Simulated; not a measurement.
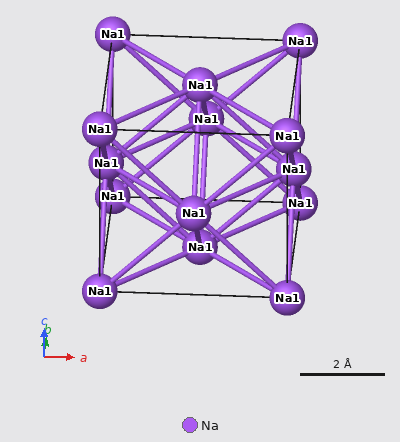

Figure 1. The structure (ball-and-stick view of the cell 4 times as large as that of the calculation, set on its symmetry axes, seen at an oblique angle; atoms are numbered from 1 in the order of the input). An atom can appear more than once, as a periodic image. Near neighbours in the periodic cell (some may lie outside the picture): Na has 12 Na at 3.18 Å.

Single-point calculation, with input and output: Na

System: Na (Fm-3m, 1 atom in the cell).
Method: DFT, PBE, PAW with the program's default frozen-core files, scalar-relativistic, no spin polarisation.

Its volume is 0.61 times that of the source entry. It belongs to a series of runs on one base structure; here: volume scaled by 0.614, to set the pressure. Figures and captions count atoms from 1; the log counts them from 0 in places.

Input
```yaml
crystal:
  lattice:
    - [0.0, 2.2472675306, 2.2472675306]
    - [2.2472675306, 0.0, 2.2472675306]
    - [2.2472675306, 2.2472675306, 0.0]
  atoms:
    - { symbol: Na, position: [0.0, 0.0, 0.0] }
kpoints:
  mp_grid: { grid: [15, 15, 15] }
scf:
  occupations: { method: fermi_dirac, width: 0.08 }
hamiltonian:
  xc: pbe
  pseudopotentials: { kind: paw }
output:
  forces: true
  stress: true
  eigenvalues: true
  write_density: true
  write_potential: true
  elf: true
  volumetric_format: npy
```

Run on 1 thread of Arm Neoverse V2, 112 GiB of memory available, shared host.

Run as:
```bash
dft run input.yaml --threads 1 --pin off --max-ram 3584MiB --backend cpu --events-out ev --progress --plain --runs-dir out
```

Output
```
Engine: dft, aarch64-unknown-linux-gnu
Pseudopotentials: kind: paw
Pseudopotential: Na, paw, valence charge 9, recommended cutoff 420 eV (normal), Na.paw
Functional definition: PBE
  parameter kappa = 0.804
  parameter beta = 0.06672455060314922
  exchange = pbe_x(kappa = kappa, mu = beta*pi^2/3)
  correlation = pbe_c(beta = beta)
Crystal: 1 atoms, lattice volume = 22.698 Å³
Basis set: ecut = 420 eV, 459 PW (Γ), exchange–correlation on 48×48×48 points (8 copies of the dense FFT grid, shifted against one another)
Bands: 9, of which v1, the nominal top of the filled ones, is band 5 counted from 1 (4 counted from 0)
Symmetry: 48 space group operations
Space group: Fm-3m (ITA 225), of the structure as read, at distance tolerance 2.8e-5 Å
k-points: 120 of 3375
Non-local potential: Na, projectors of the file, l = 0: 3, l = 1: 2, l = 2: 1
PAW form: soft (Blöchl's): semilocal exchange-correlation on the pseudo side does not see the compensation charge
PAW one-centre angular grid: Na, 110 points (default); XC on 64 Gauss nodes
Initial density: superposition of atomic densities (neutral atoms: chi_scale 0, normalization atom), corrected by the library's trained network
Initial wavefunctions: pseudopotential atomic-orbital guess
Functional: x = pbe(κ = 0.804, μ = 0.2195149727645171), c = pbe(β = 0.06672455060314922)
SCF iter   1: F=—  HF=-1486.134958 eV  |F-HF|=—  |Δ(HF+E_count)|=         —  Δρ=4.83e-4  dr2=2.26e-5  ethr=1.77e-3  ⟨swp⟩=5.0  Hψ=7175  notcnv=0
preconditioner: auto → none  [metal: Δε(μ)=0.083 eV  Ē_g=10.491 eV  σ=0.080 eV  W_gap=0.25  n_scr=0 (ndim 8)  ℏωp=7.8 eV  f_vac=0.000  D(μ)=0.42/eV (n_scr^D=0)]
SCF iter   2: F=—  HF=-1486.134834 eV  |F-HF|=—  |Δ(HF+E_count)|=   1.24e-4  Δρ=2.00e-4  dr2=4.42e-6  ethr=2.51e-7  ⟨swp⟩=2.2  Hψ=2624  notcnv=0
SCF iter   3: F=—  HF=-1486.134823 eV  |F-HF|=—  |Δ(HF+E_count)|=   1.09e-5  Δρ=7.52e-5  dr2=5.16e-7  ethr=4.91e-8  ⟨swp⟩=2.0  Hψ=1516  notcnv=0
iter 4 did not close the SCF: its close was put off for the readings that it lacked (scf_convergence_deferred on its scf_iter line)
SCF iter   4: F=-1486.134823 eV  HF=-1486.134823 eV  |F-HF|=1.55e-8  |Δ(HF+E_count)|=   3.06e-7  Δρ=1.00e-5  dr2=7.79e-9  ethr=5.73e-9  ⟨swp⟩=2.0  Hψ=1619  notcnv=0
iter 5 did not close the SCF: its close was put off for the readings that it lacked (scf_convergence_deferred on its scf_iter line)
SCF iter   5: F=-1486.134823 eV  HF=-1486.134823 eV  |F-HF|=6.06e-10  |Δ(HF+E_count)|=   1.22e-8  Δρ=3.28e-6  dr2=9.79e-10  ethr=8.66e-11  ⟨swp⟩=2.0  Hψ=1435  notcnv=0
SCF iter   6: F=-1486.134823 eV  HF=-1486.134823 eV  |F-HF|=2.27e-13  |Δ(HF+E_count)|=  4.18e-10  Δρ=1.17e-7  dr2=7.87e-13  ethr=1.09e-11  ⟨swp⟩=3.7  Hψ=4473  notcnv=0
SCF 1 converged in 6 iterations: F = -1486.134823 eV  dr2 = 7.87e-13
  greatest PAW one-centre occupation: 0.999 electrons in one spin orbital (limit 2), on the Na atom at site 0 (counted from 0), in its partial waves of l = 0
SCF converged after 6 iterations
Free energy (F): -1486.134823 eV
Harris-Foulkes:  -1486.134823 eV  (|F-HF|=2.27e-13)
Internal energy: -1486.126154 eV  (E = F + TS)
E sigma→0 (E₀):  -1486.130488 eV
Entropy (-TS):   -0.008668 eV (-8.668 meV/atom)
Fermi energy:    4.518569 eV
--- Per-component energies (eV) ---
  E_band       = -215.801486
  E_kinetic    = 121.642414
  E_local      = -1289.374735  (includes V_loc(G=0)·N_el)
  E_nonlocal   = 115.649105
  E_hartree    = 463.182117
  E_xc         = -39.200616
  E_vxc        = -50.408186  (∫ρ·V_xc dr)
  E_paw        = -263.118438  (= ΣΔE_a)
  E_vpaw       = -39.674296  (= ΣTr[D̂ρ^β])
  E_aug_tail   = -0.000033  (compensation charges beyond the density's cutoff)
  E_ewald      = -594.905968
  E_smearing   = -0.008668  (= −TS)
  E_closure    = 0.000000  (closes the sum)
  Σ components = -1486.134823   (vs F -1486.134823, Δ=0.00e0)
--- Forces (eV/Å), atoms counted from 1 ---
  atom   1  Na     0.00000000     0.00000000     0.00000000
  max |Σ_I F_I| component: 1.54e-32 eV/Å
--- Stress (GPa, compression-positive) ---
        9.432269       0.000000      -0.000000
        0.000000       9.432269       0.000000
       -0.000000      -0.000000       9.432269
  P = ⅓ Tr σ = 9.4323 GPa (94.323 kbar)
--- Band table (eV; the first three rows and the last of 120) ---
  k-point 0: bands = ["-48.3902", "-20.2347", "-20.2347", "-20.2347", "0.0381", "18.8870", "18.8870", "18.8870", "20.4665"]
  k-point 1: bands = ["-48.3895", "-20.2427", "-20.2356", "-20.2356", "0.1434", "17.4462", "18.7879", "18.7879", "21.0480"]
  k-point 2: bands = ["-48.3873", "-20.2653", "-20.2384", "-20.2384", "0.4571", "15.3753", "18.5483", "18.5483", "20.6480"]
  k-point 119: bands = ["-48.3672", "-20.3540", "-20.3457", "-20.2969", "7.7917", "8.2972", "8.9427", "12.0935", "20.9940"]
```

File rho_z.tsv
```
# z_ang	rho[e/angstrom^3]
# format = dft-planar-average/11
# lattice	0.000000000	2.247267531	2.247267531
# lattice	2.247267531	0.000000000	2.247267531
# lattice	2.247267531	2.247267531	0.000000000
# sites	1
# site	11	0.000000000	0.000000000	0.000000000
0.000000	1.322531e0
0.132422	1.237781e0
0.264843	1.010135e0
0.397265	7.105837e-1
0.529686	4.284167e-1
0.662108	2.304163e-1
0.794529	1.277860e-1
0.926951	8.615006e-2
1.059372	6.863305e-2
1.191794	5.974612e-2
1.324215	5.589869e-2
1.456637	5.434999e-2
1.589058	5.378537e-2
1.721480	5.434999e-2
1.853901	5.589869e-2
1.986323	5.974612e-2
2.118744	6.863305e-2
2.251166	8.615006e-2
2.383587	1.277860e-1
2.516009	2.304163e-1
2.648430	4.284167e-1
2.780852	7.105837e-1
2.913273	1.010135e0
3.045695	1.237781e0
```

File v_z.tsv
```
# z_ang	v_es[eV]	v_tot[eV]
# format = dft-planar-average/11
# xc	pbe
# density_cutoff_ev	1680
# datasets	Na=:simpson_from_first_knot:soft
# lattice	0.000000000	2.247267531	2.247267531
# lattice	2.247267531	0.000000000	2.247267531
# lattice	2.247267531	2.247267531	0.000000000
# sites	1
# site	11	0.000000000	0.000000000	0.000000000
0.000000	-5.215757e0	-1.437613e1
0.132422	-4.812081e0	-1.391140e1
0.264843	-3.677377e0	-1.259397e1
0.397265	-2.031444e0	-1.064934e1
0.529686	-2.011110e-1	-8.417509e0
0.662108	1.467111e0	-6.269792e0
0.794529	2.743553e0	-4.502342e0
0.926951	3.611178e0	-3.231980e0
1.059372	4.197855e0	-2.370581e0
1.191794	4.616376e0	-1.780918e0
1.324215	4.907176e0	-1.444653e0
1.456637	5.079258e0	-1.356438e0
1.589058	5.136278e0	-1.365584e0
1.721480	5.079258e0	-1.356438e0
1.853901	4.907176e0	-1.444653e0
1.986323	4.616376e0	-1.780918e0
2.118744	4.197855e0	-2.370581e0
2.251166	3.611178e0	-3.231980e0
2.383587	2.743553e0	-4.502342e0
2.516009	1.467111e0	-6.269792e0
2.648430	-2.011110e-1	-8.417509e0
2.780852	-2.031444e0	-1.064934e1
2.913273	-3.677377e0	-1.259397e1
3.045695	-4.812081e0	-1.391140e1
```

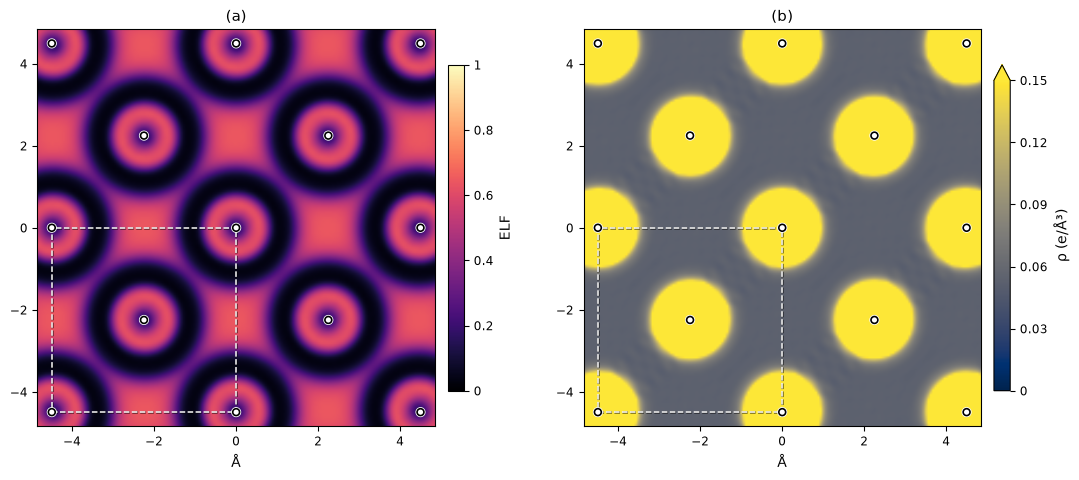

Figure 2. (a) electron localisation function; (b) valence electron density on the (100) plane of the conventional cell. Circles mark the nuclei in the plane (Na). Atoms in the plane: Na. Na–Na (3.18 Å): ρ is about 0.05 e/Å³ halfway; the ELF is about 0.30 at the midpoint; no localised pair between them. Away from the nuclei the density in this plane falls to 0.05 e/Å³ at its lowest.5. The strong features right at Na lie inside the PAW spheres (semicore, d or f shells) and say nothing about bonding. The fields are those of the smooth PAW valence density.

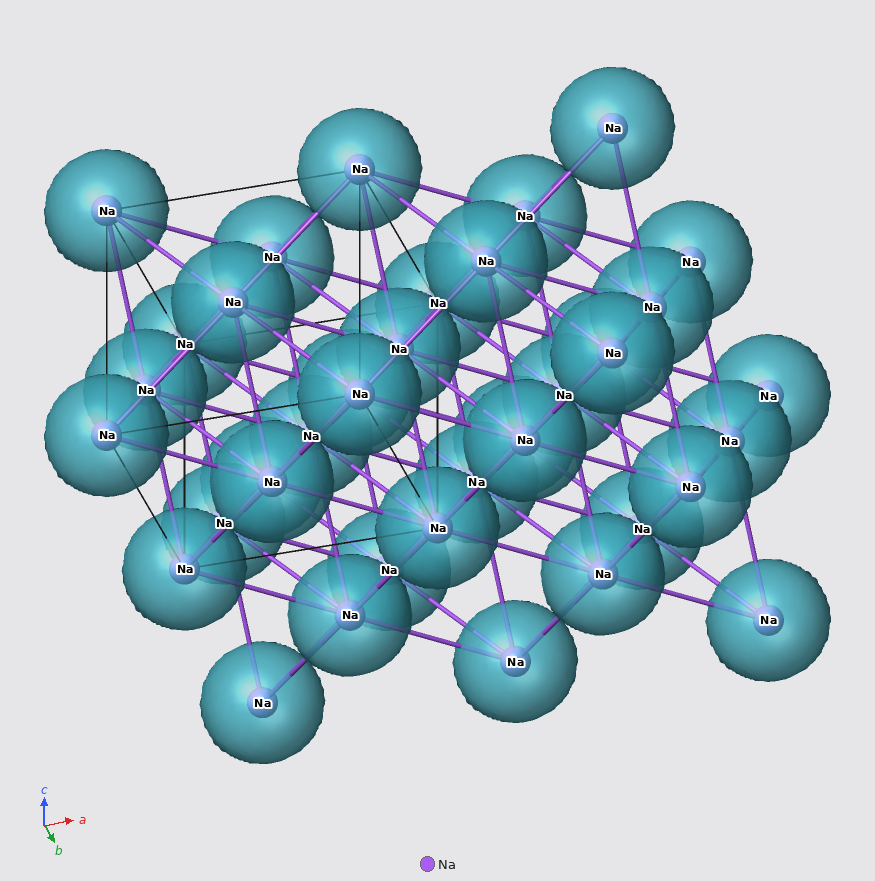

Figure 3. Isosurface of the valence pseudo-density at 0.1 e/Å³ (cyan), seen at an oblique angle. Sticks mark near contacts. The outline is the cell set on symmetry axes. At this value the density breaks into separate islands; it holds about 90 % of the electrons treated as valence (semicore included). It is pinched off along the Na–Na (3.18 Å) contacts. On the grid the lowest density along these lines, outside the cores, is 0.05 e/Å³ (Na–Na, 3.18 Å).

Results in brief

```json
{"quantity": "outcome", "value": "converged"}
{"quantity": "space group (tolerance 0.01 Å)", "value": "Fm-3m (225)"}
{"quantity": "electrons treated", "value": "9"}
{"quantity": "free energy", "value": "−1486.1348 eV"}
{"quantity": "Fermi energy", "value": "4.519 eV"}
{"quantity": "pressure", "value": "9.43 GPa"}
{"quantity": "largest force (length of the vector)", "value": "under 0.001 eV/Å"}
{"quantity": "wall time", "value": "1.7 s"}
{"quantity": "peak memory", "value": "0.25 GiB"}
```

The cell is under a pressure of 9.4 GPa at this level, so it is not at its equilibrium volume.
